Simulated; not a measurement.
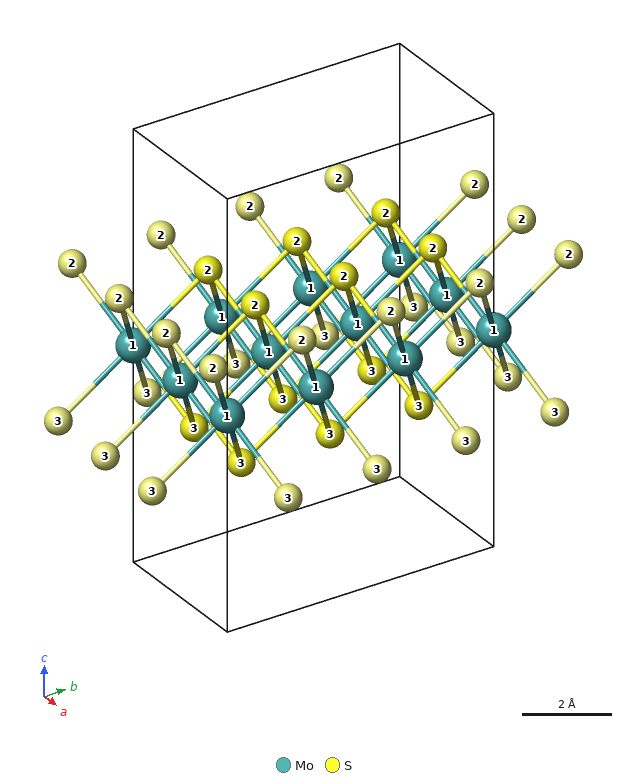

The structure (ball-and-stick view of the 2 × 3 repeat of the cell, with the vacuum cut short, seen slightly off an axis; neighbours outside the cell are drawn fainter; atoms are numbered from 1 in the order of the input). An atom can appear more than once, as a periodic image. Near neighbours in the periodic cell (some may lie outside the picture): Mo has 6 S at 2.42 Å; S has 3 Mo at 2.42 Å.

Single-point calculation, with input and output: MoS$_{2}$

The run: single-point calculation of MoS$_{2}$ (slab, 3 atoms in the cell). Method and program: DFT PBE+D3(BJ), scalar-relativistic, plane waves, PAW, PAW set soft_1, no spin polarisation.

Figures and captions count atoms from 1; the log counts them from 0 in places.

## Input file
```yaml
crystal:
  lattice:
    - [3.1348192811, 0.0, 0.0]
    - [-1.5674096405, 2.7148331337, 0.0]
    - [0.0, 0.0, 19.8189729813]
  atoms:
    - { symbol: Mo, position: [0.0, 0.0, 0.2830361844] }
    - { symbol: S, position: [0.3333333333, 0.6666666667, 0.3642455635] }
    - { symbol: S, position: [0.6666666667, 0.3333333333, 0.2018268052] }
basis:
  ecutwfc: 420
kpoints:
  mp_grid: { grid: [9, 9, 1] }
hamiltonian:
  xc: pbe
  pseudopotentials: { kind: paw, paw: { folder: soft_1 } }
  dispersion: d3bj
scf:
  occupations: { method: gaussian, width: 0.1 }
output:
  forces: true
  eigenvalues: true
efield:
  axis: 3
  dipole_correction: true
  ramp_width: 0.04
```

Run on 1 thread of Arm Neoverse V2, 24 GiB of memory available, shared host.

Command:
```bash
dft run input.yaml --threads 1 --pin off --max-ram 3072MiB --backend cpu --events-out ev --progress --plain --runs-dir out
```

## The program's output
```
Engine: dft, aarch64-unknown-linux-gnu
Pseudopotentials: kind: paw
Pseudopotential: Mo, paw, valence charge 14, recommended cutoff 420 eV (normal), [file]
Pseudopotential: S, paw, valence charge 6, recommended cutoff 420 eV (normal), [file]
Functional definition: PBE
  parameter kappa = 0.804
  parameter beta = 0.06672455060314922
  exchange = pbe_x(kappa = kappa, mu = beta*pi^2/3)
  correlation = pbe_c(beta = beta)
Crystal: 3 atoms, lattice volume = 168.670 Å³
Basis set: ecut = 420 eV, 3271 PW (Γ), exchange–correlation on 48×48×270 points (8 copies of the dense FFT grid, shifted against one another)
Bands: 17, of which v1, the nominal top of the filled ones, is band 13 counted from 1 (12 counted from 0)
Symmetry: 6 space group operations
k-points: 12 of 81 (time reversal used)
Non-local potential: Mo, projectors of the file, l = 0: 3, l = 1: 2, l = 2: 2, l = 3: 1
Non-local potential: S, projectors of the file, l = 0: 2, l = 1: 2, l = 2: 1
PAW form: soft (Blöchl's): semilocal exchange-correlation on the pseudo side does not see the compensation charge
PAW one-centre angular grid: Mo, 590 points (default); XC on 64 Gauss nodes
PAW one-centre angular grid: S, 110 points (default); XC on 64 Gauss nodes
Initial density: superposition of atomic densities (neutral atoms: chi_scale 0, normalization atom)
Initial wavefunctions: pseudopotential atomic-orbital guess
Functional: x = pbe(κ = 0.804, μ = 0.2195149727645171), c = pbe(β = 0.06672455060314922)
SCF iter   1: F=—  HF=-6764.494346 eV  |F-HF|=—  |Δ(HF+E_count)|=         —  Δρ=5.11e-2  dr2=7.46e0  ethr=3.10e-3  p=-0.000 e·Å  D=-1.17e-6 V/Å  ΔV_dip=0.00 eV  dr2_dipole=2.76e-10  V_vac-E_F(+/−)=5.49/5.49 eV  ⟨swp⟩=12.4  Hψ=1744  notcnv=0
efield: sawtooth ramp at fractional position 0.7630 (placed from the atoms, in the widest stretch of the axis that holds none; the zero of the levels goes with the place), width 0.0400; the density the first Hamiltonian is built on has a dipole p = -0.000 e·Å; the dipole correction subtracts the counter field D = -1.17e-6 V/Å, which shifts the + side's vacuum level by +0.00 eV against the − side's; the planar-averaged density in the ramp window peaks in size at 1.4e-6 e/Å³
preconditioner: auto → LDOS  [metal: Δε(μ)=0.007 eV  Ē_g=8.770 eV  σ=0.100 eV  W_gap=0.04  n_scr=12 (ndim 8)  ℏωp=12.1 eV  f_vac=0.646  D(μ)=1.87/eV (n_scr^D=8)  β→1.0]
SCF iter   2: F=—  HF=-6763.252146 eV  |F-HF|=—  |Δ(HF+E_count)|=    1.24e0  Δρ=2.66e-2  dr2=1.15e0  ethr=3.10e-3  p=-0.001 e·Å  D=-1.36e-3 V/Å  ΔV_dip=0.03 eV  dr2_dipole=3.33e-5  V_vac-E_F(+/−)=4.65/4.63 eV  ⟨swp⟩=3.4  Hψ=637  notcnv=0  defer=1
SCF iter   3: F=—  HF=-6763.005850 eV  |F-HF|=—  |Δ(HF+E_count)|=   2.46e-1  Δρ=5.75e-3  dr2=1.35e-1  ethr=3.10e-3  p=0.000 e·Å  D=4.06e-4 V/Å  ΔV_dip=-0.01 eV  dr2_dipole=5.01e-6  V_vac-E_F(+/−)=5.50/5.50 eV  ⟨swp⟩=3.9  Hψ=646  notcnv=0  defer=1
SCF iter   4: F=—  HF=-6762.969350 eV  |F-HF|=—  |Δ(HF+E_count)|=   3.65e-2  Δρ=2.25e-3  dr2=2.09e-2  ethr=5.20e-4  p=-0.000 e·Å  D=-1.40e-4 V/Å  ΔV_dip=0.00 eV  dr2_dipole=5.38e-7  V_vac-E_F(+/−)=5.12/5.12 eV  ⟨swp⟩=2.7  Hψ=385  notcnv=0  defer=1
SCF iter   5: F=—  HF=-6762.967716 eV  |F-HF|=—  |Δ(HF+E_count)|=   1.63e-3  Δρ=3.63e-4  dr2=1.04e-4  ethr=8.06e-5  p=0.000 e·Å  D=1.17e-5 V/Å  ΔV_dip=-0.00 eV  dr2_dipole=3.36e-10  V_vac-E_F(+/−)=5.15/5.15 eV  ⟨swp⟩=2.2  Hψ=288  notcnv=0  defer=1
SCF iter   6: F=—  HF=-6762.967815 eV  |F-HF|=—  |Δ(HF+E_count)|=   9.90e-5  Δρ=7.40e-5  dr2=5.19e-6  ethr=3.99e-7  p=-0.000 e·Å  D=-2.24e-5 V/Å  ΔV_dip=0.00 eV  dr2_dipole=1.32e-9  V_vac-E_F(+/−)=5.15/5.15 eV  ⟨swp⟩=3.2  Hψ=462  notcnv=0  defer=1
SCF iter   7: F=—  HF=-6762.967811 eV  |F-HF|=—  |Δ(HF+E_count)|=   4.29e-6  Δρ=1.63e-5  dr2=6.91e-7  ethr=2.00e-8  p=0.000 e·Å  D=1.36e-5 V/Å  ΔV_dip=-0.00 eV  dr2_dipole=5.24e-10  V_vac-E_F(+/−)=5.15/5.15 eV  ⟨swp⟩=2.3  Hψ=356  notcnv=0  defer=1
SCF iter   8: F=-6762.967811 eV  HF=-6762.967811 eV  |F-HF|=1.04e-8  |Δ(HF+E_count)|=   1.89e-7  Δρ=3.05e-6  dr2=2.43e-8  ethr=3.85e-10  p=-0.000 e·Å  D=-7.10e-6 V/Å  ΔV_dip=0.00 eV  dr2_dipole=1.38e-10  V_vac-E_F(+/−)=5.15/5.15 eV  ⟨swp⟩=9.6  Hψ=1224  notcnv=0
SCF 1 converged in 8 iterations: F = -6762.967811 eV  dr2 = 2.43e-8
  greatest PAW one-centre occupation: 0.999 electrons in one spin orbital (limit 2), on the Mo atom at site 0 (counted from 0), in its partial waves of l = 0
SCF converged after 8 iterations
Free energy (F): -6762.967811 eV
Harris-Foulkes:  -6762.967811 eV  (|F-HF|=1.04e-8)
Internal energy: -6762.963233 eV  (E = F + TS)
E sigma→0 (E₀):  -6762.965522 eV
Entropy (-TS):   -0.004578 eV (-1.526 meV/atom)
Fermi energy:    -0.005949 eV
Dipole field:    D = 0.000010 V/Å  (p = 0.000009 e·Å, saw-weighted, corrected)
Work function:   Φ+ = 5.1511 eV   Φ− = 5.1513 eV
Levels:          The Fermi level and band energies are counted from a zero that moves with the ramp; work functions are not
--- Per-component energies (eV) ---
  E_band       = -442.275028
  E_kinetic    = 633.633318
  E_local      = -16031.271813  (includes V_loc(G=0)·N_el)
  E_nonlocal   = 217.153013
  E_hartree    = 7650.871733
  E_xc         = -353.868912
  E_vxc        = -384.949986  (∫ρ·V_xc dr)
  E_paw        = -4428.662587  (= ΣΔE_a)
  E_vpaw       = -178.592364  (= ΣTr[D̂ρ^β])
  E_aug_tail   = 0.000045  (compensation charges beyond the density's cutoff)
  E_efield     = 0.000000  (sawtooth field / dipole correction)
  E_vefield    = 0.000000  (∫n·V_field dr)
  E_ewald      = 5550.146123
  E_disp       = -0.964153  (pairwise vdW)
  E_smearing   = -0.004578  (= −TS)
  E_closure    = -0.000000  (closes the sum)
  Σ components = -6762.967811   (vs F -6762.967811, Δ=0.00e0)
--- Forces (eV/Å), atoms counted from 1 ---
  atom   1  Mo    -0.00000000     0.00000000    -0.00002099
  atom   2  S      0.00000000     0.00000000    -0.02891543
  atom   3  S     -0.00000000     0.00000000     0.02885622
  max |Σ_I F_I| component: 8.02e-5 eV/Å
--- Band table (eV; the first three rows and the last of 12) ---
  k-point 0: bands = ["-61.6978", "-35.7704", "-35.6328", "-35.6328", "-14.9097", "-13.7949", "-6.4212", "-3.6350", "-3.6350", "-3.0596", "-1.0775", "-0.7777", "-0.7777", "0.0184", "0.0184", "3.2959", "3.2959"]
  k-point 1: bands = ["-61.6926", "-35.7604", "-35.6836", "-35.6444", "-14.7096", "-13.7215", "-6.1627", "-4.3829", "-3.5276", "-2.5496", "-1.8047", "-1.3277", "-1.0388", "0.2337", "0.5173", "2.7357", "3.2117"]
  k-point 2: bands = ["-61.6792", "-35.8108", "-35.7348", "-35.6736", "-14.1641", "-13.5175", "-5.5879", "-5.0346", "-3.7864", "-3.4287", "-2.2485", "-1.7560", "-1.3408", "0.4813", "0.9055", "2.4908", "3.2092"]
  k-point 11: bands = ["-61.6468", "-35.9274", "-35.9274", "-35.6734", "-12.6637", "-12.6637", "-5.6346", "-5.6345", "-5.4501", "-3.8544", "-3.8544", "-3.7858", "0.4952", "0.4952", "1.0977", "3.3416", "3.3416"]
```

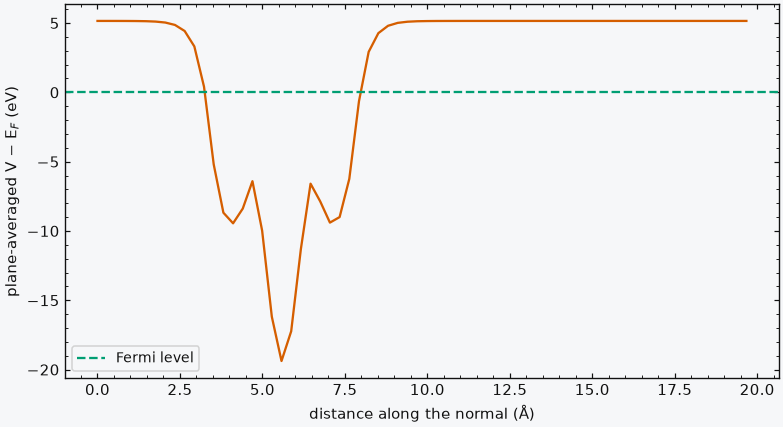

Plane average of the electrostatic potential energy of an electron across the cell, from the Fermi level. The vacuum level lies 5.15 eV above the Fermi level.

## Key numbers

| quantity | value |
| --- | --- |
| outcome | converged |
| electrons treated | 26 |
| free energy | −6762.9678 eV |
| work function, top face | 5.15 eV |
| work function, bottom face | 5.15 eV |
| Fermi energy | −0.006 eV |
| gap on the k-point mesh | none (metallic) |
| work function (upper face) | 5.15 eV |
| largest force (length of the vector) | 0.029 eV/Å |
| wall time | 2.9 s |
| peak memory | 0.33 GiB |
